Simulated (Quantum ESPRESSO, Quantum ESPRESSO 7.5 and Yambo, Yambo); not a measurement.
# Excitons of WS2 (2H monolayer) on ever denser meshes

How far does the k mesh set the exciton binding of WS2 (2H monolayer)?

Calculated with Quantum ESPRESSO 7.5 and Yambo 5.3.0; PBE and many-body steps on it, plane waves.

## 1. Starting point

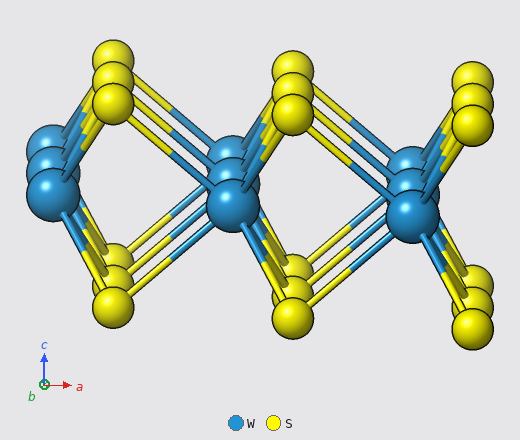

The cell as given, nearly edge on (tungsten blue, sulfur yellow). 3×3×1 cells are drawn.

The cell holds 3 atoms: 1 W and 2 S. Its edges and angles: a = 3.187 Å, b = 3.187 Å, c = 16.000 Å, α = 90.0°, β = 90.0°, γ = 120.0°. Vacuum lies along c.

Structure file:

```cif
data_structure
_symmetry_space_group_name_H-M 'P 1'
_symmetry_Int_Tables_number 1
_cell_length_a 3.1869
_cell_length_b 3.1869
_cell_length_c 16.0000
_cell_angle_alpha 90.000
_cell_angle_beta 90.000
_cell_angle_gamma 120.000
_cell_volume 140.73
loop_
_atom_site_label
_atom_site_type_symbol
_atom_site_fract_x
_atom_site_fract_y
_atom_site_fract_z
_atom_site_occupancy
W1 W 0.33333 0.66667 0.50000 1
S2 S 0.66667 0.33333 0.59821 1
S3 S 0.66667 0.33333 0.40179 1
```

The structure was relaxed with PBE. The runs that relaxed it are not among those shown. Spin-orbit coupling is left out unless a step names it.

## 2. Empty states on the mesh, 9×9×1 mesh, 109 bands

This step: Quantum ESPRESSO 7.5; DFT, PBE, plane waves, norm-conserving pseudopotentials.

The sums over transitions need many empty states on a uniform mesh; this step solves for them.

pw.in

```
&control
  calculation = 'nscf'
  prefix = 'x'
  outdir = 'o'
  pseudo_dir = 'pseudo'
/
&system
  ibrav = 0
  nat = 3
  ntyp = 2
  ecutwfc = 62.0
  nbnd = 109
  force_symmorphic = .true.
/
&electrons
  conv_thr = 1e-9
  electron_maxstep = 80
  diago_full_acc = .true.
  diago_thr_init = 5e-6
/
ATOMIC_SPECIES
  W 183.84 W.upf
  S 32.06 S.upf
CELL_PARAMETERS angstrom
  3.1869307851 0.0000000002 0.0000000000
  -1.5934653927 2.7599630198 0.0000000000
  0.0000000000 0.0000000000 16.0000000000
ATOMIC_POSITIONS crystal
  W 0.3333333333 0.6666666667 0.5000000000
  S 0.6666666667 0.3333333333 0.5982130861
  S 0.6666666667 0.3333333333 0.4017869139
K_POINTS automatic
  9 9 1 0 0 0
```

On the command line:

```bash
$ OMP_NUM_THREADS=1 mpirun -n 16 pw.x -nk 4 -in pw.in > pw.out
```

The log of the run:

```text
Program PWSCF v.7.5 starts

     This program is part of the open-source Quantum ESPRESSO suite
     for quantum simulation of materials; please cite
         "P. Giannozzi et al., J. Phys.:Condens. Matter 21 395502 (2009);
         "P. Giannozzi et al., J. Phys.:Condens. Matter 29 465901 (2017);
         "P. Giannozzi et al., J. Chem. Phys. 152 154105 (2020);
     in publications or presentations arising from this work. More details at

     Atomic positions and unit cell read from directory:
     o/x.save/

     Message from routine setup:
[...]
k =-0.0000 0.2566 0.0000 (  7883 PWs)   bands (ev):

[...]
36.3458  37.1916  37.3157  37.6376  38.0104  38.1487  38.8715  39.0664
    39.2579  39.5277  39.8244  40.4976  41.2305  41.4651  41.8074  42.5756
    42.7327  43.3406  43.6437  43.6530  43.7483

          k =-0.0000 0.3849 0.0000 (  7849 PWs)   bands (ev):

     [... further k-points ...]

     highest occupied, lowest unoccupied level (ev):     0.6479    2.4592

     XML data file, pseudopotentials, collected wavefunctions

=------------------------------------------------------------------------------=
   JOB DONE.
=------------------------------------------------------------------------------=
```

Wall time 6.9 s (16 MPI ranks of Arm Neoverse V2, shared host); peak memory 1 GiB.

This step gave:

* gap: 1.811 eV
* k of the valence top: 0.3333, 0.3333, 0
* k of the conduction bottom: 0.3333, 0.3333, 0
* least direct gap: 1.811 eV
* k points computed: 12
* lowest point of the top converged band, above the valence top: 42.54 eV

On this mesh the gap is 1.811 eV.

The density comes from a self-consistent run that is not shown.

## 3. Conversion and set-up

This step: Yambo 5.3.0; conversion and set-up on PBE, plane waves, norm-conserving pseudopotentials.

The states are converted to the many-body program's format and the q mesh is built.

On the command line:

```bash
$ (cd o/x.save; p2y > p2y.log; mv SAVE ../..); yambo > setup.log
```

The log of the run:

```text
 Yambo, version 5.3.0

 [02] CORE Variables Setup
 =========================

  [02.01] Unit cells
  ==================

  Cell kind             :  HCP
  Atoms in the cell     :  W  S
  number of W  atoms    :  1
  number of S  atoms    :  2

  List of atomic masses
  Mass of W     :  183.8400
  Mass of S     :  32.06000

  List of atomic coordinates    : [cc]
  W1       : -0.49009E-09   3.4770       15.118      order 1
  S1       :   3.01121   1.73852  18.08734  order 2
  S2       :   3.01121   1.73852  12.14828  order 3

[...]
K/Q-points units:
 rlu = crystal or reduced units; cc = cartesian coordinates; iku = interal k-units

 Q [ 1]         [rlu]:  0.000000  0.000000  0.000000
 Q [ 2]         [rlu]: -0.48543E-17  0.11111       0.0000
 Q [ 3]         [rlu]: -0.97086E-17  0.22222       0.0000
[...]
Q [ 8]         [rlu]:  0.111111  0.333333  0.000000
 Q [ 9]         [rlu]:  0.111111  0.444444  0.000000
 Q [10]         [rlu]:  0.222222  0.222222  0.000000
 Q [11]         [rlu]:  0.222222  0.333333  0.000000
 Q [12]         [rlu]:  0.333333  0.333333  0.000000

  [03.01] X indexes
  =================

   [03.01.01] Sigma indexes
   ========================

 [06] Game Over & Game summary
```

## 4. Screening and self-energy, 9×9×1 mesh, 109 bands, screening to 129.3 eV

Now the one-shot GW correction: screening in the RPA, then the self-energy of the levels asked for.

This step: G0W0 on PBE, plane waves, norm-conserving pseudopotentials.

gw1.in

```
HF_and_locXC
gw0
dyson
ppa
em1d
rim_cut
rim_w
RandQpts= 3000000
RandGvec= 100 RL
CUTGeo= "slab z"
RandGvecW= 9 RL
EXXRLvcs= 62 Ry
VXCRLvcs= 248 Ry
Chimod= "HARTREE"
% BndsRnXp
 1 | 109 |
%
NGsBlkXp= 9.5 Ry
% LongDrXp
 1 | 1 | 0 |
%
% GbndRnge
 1 | 109 |
%
DysSolver= "n"
ExtendOut
PPAPntXp= 27.21138 eV
% QPkrange
 12 | 12 | 12 | 15 |
 1 | 1 | 12 | 15 |
%
```

On the command line:

```bash
$ OMP_NUM_THREADS=2 mpirun -n 8 yambo -F gw1.in -J gw1 -C gw1 > gw1.log
```

The log of the run:

```text
 Yambo, version 5.3.0

 [02] CORE Variables Setup
 =========================

  [... cell, symmetries and grids as in the set-up ...]

  [02.05] Energies & Occupations
  ==============================

  [X] === General ===
  [X] Electronic Temperature                        :  0.000000  0.000000 [eV K]
  [X] Bosonic    Temperature                        :  0.000000  0.000000 [eV K]
  [X] Finite Temperature mode                       : no
  [X] El. density                                   :  0.18475E+24 [cm-3]
[...]
QP @ state[ 1 ] b range                          :  12  15
  QP @ state[ 2 ] K range                          :  12  12
  QP @ state[ 2 ] b range                          :  12  15
  GF energies kind                                 : Perdew, Burke & Ernzerhof(X)+Perdew, Burke & Ernzerhof(C)
  GF WF`s kind                                     : Perdew, Burke & Ernzerhof(X)+Perdew, Burke & Ernzerhof(C)
  Xs energies kind                                 : Perdew, Burke & Ernzerhof(X)+Perdew, Burke & Ernzerhof(C)
  Xs WF`s kind                                     : Perdew, Burke & Ernzerhof(X)+Perdew, Burke & Ernzerhof(C)

 [14] Game Over & Game summary
```

Numbers from this step:

| Property | Result |
| --- | --- |
| G0W0 gap on the points computed | 2.864 eV |
| starting gap on the mesh | 1.811 eV |
| k of the valence top | 0.3333, 0.3333, 0 |
| k of the conduction bottom | 0.3333, 0.3333, 0 |
| least direct G0W0 gap on the computed points | 2.864 eV |

The gap on the mesh goes from 1.81 eV to 2.86 eV, a correction of +1.05 eV.

The gap opens by 1.052 eV; the next steps shift the empty bands rigidly by 1.052 eV. The exciton steps add spin-orbit coupling, which this shift does not hold.

## 5. Empty states on the mesh, 9×9×1 mesh, 58 bands

This step: Quantum ESPRESSO 7.5; DFT, PBE with spin-orbit coupling, plane waves, norm-conserving pseudopotentials.

pw.in: that of step 2 with these lines changed.

```diff
@@ -11,4 +11,6 @@
   ecutwfc = 62.0
-  nbnd = 109
+  nbnd = 58
   force_symmorphic = .true.
+  noncolin = .true.
+  lspinorb = .true.
 /
```

On the command line:

```bash
$ OMP_NUM_THREADS=1 mpirun -n 16 pw.x -nk 4 -in pw.in > pw.out
```

The log of the run:

```text
[banner, memory and clock lines left out]
Program PWSCF v.7.5 starts

     Atomic positions and unit cell read from directory:
     o/x.save/

     Message from routine setup:
     using ibrav=0 with symmetry is DISCOURAGED, use correct ibrav instead

     bravais-lattice index     =            0
     lattice parameter (alat)  =       6.0224  a.u.
     unit-cell volume          =     949.7132 (a.u.)^3
     number of atoms/cell      =            3
     number of atomic types    =            2
     number of electrons       =        26.00
[...]
13.3557  13.3558

          k =-0.0000 0.1283 0.0000 (  7865 PWs)   bands (ev):

[...]
13.4092  13.4092

          k =-0.0000 0.2566 0.0000 (  7883 PWs)   bands (ev):

[...]
8.8037   8.8037   9.6433   9.6433   9.7819   9.7819  10.5161  10.5161
    11.8297  11.8297  12.1308  12.1308  12.8383  12.8383  12.9504  12.9504
    13.6730  13.6731

          k =-0.0000 0.3849 0.0000 (  7849 PWs)   bands (ev):

     [... further k-points ...]

     highest occupied, lowest unoccupied level (ev):     0.8718    2.4273

     XML data file, pseudopotentials, collected wavefunctions
```

It took 6.6 s on 16 MPI ranks; peak memory 1.2 GiB.

This step gave:

| Item | Value |
| --- | --- |
| gap | 1.555 eV |
| k of the valence top | 0.3333, 0.3333, 0 |
| k of the conduction bottom | 0.3333, 0.3333, 0 |
| least direct gap | 1.555 eV |
| k points computed | 12 |
| lowest point of the top converged band, above the valence top | 12.28 eV |

On this mesh the gap is 1.555 eV.

The density comes from a self-consistent run that is not shown, made with spin-orbit coupling and fully relativistic files.

## 6. Conversion and set-up

This step: Yambo 5.3.0; conversion and set-up on PBE with spin-orbit coupling, plane waves, norm-conserving pseudopotentials.

On the command line:

```bash
$ (cd o/x.save; p2y > p2y.log; mv SAVE ../..); yambo > setup.log
```

The log of the run:

```text
 Yambo, version 5.3.0

 [02] CORE Variables Setup
 =========================

  [02.01] Unit cells
  ==================

  Cell kind             :  HCP
  Atoms in the cell     :  W  S
  number of W  atoms    :  1
  number of S  atoms    :  2

  List of atomic masses
  Mass of W     :  183.8400
  Mass of S     :  32.06000

  List of atomic coordinates    : [cc]
  W1       : -0.49009E-09   3.4770       15.118      order 1
  S1       :   3.01121   1.73852  18.08734  order 2
  S2       :   3.01121   1.73852  12.14828  order 3

[...]
K/Q-points units:
 rlu = crystal or reduced units; cc = cartesian coordinates; iku = interal k-units

 Q [ 1]         [rlu]:  0.000000  0.000000  0.000000
 Q [ 2]         [rlu]: -0.48543E-17  0.11111       0.0000
 Q [ 3]         [rlu]: -0.97086E-17  0.22222       0.0000
[...]
Q [ 8]         [rlu]:  0.111111  0.333333  0.000000
 Q [ 9]         [rlu]:  0.111111  0.444444  0.000000
 Q [10]         [rlu]:  0.222222  0.222222  0.000000
 Q [11]         [rlu]:  0.222222  0.333333  0.000000
 Q [12]         [rlu]:  0.333333  0.333333  0.000000

  [03.01] X indexes
  =================

   [03.01.01] Sigma indexes
   ========================

 [06] Game Over & Game summary
```

[end of part 1 of 4]

[Paths, hosts, dates, memory and timing lines, banners, echoed tables and standing remarks are left out of the program output.]

[Logs are printed without paths, hosts, clocks, repeated set-up lines and the standing remarks that a program may print on its own settings, such as how far it seeks lower states.]

[Runs of the session that timed out or met a known fault of the program may be left out.]

[Hosts, paths, dates, database ids (printed as entryN), source tags and the programs' standing remarks are cut or masked in the printed files.]
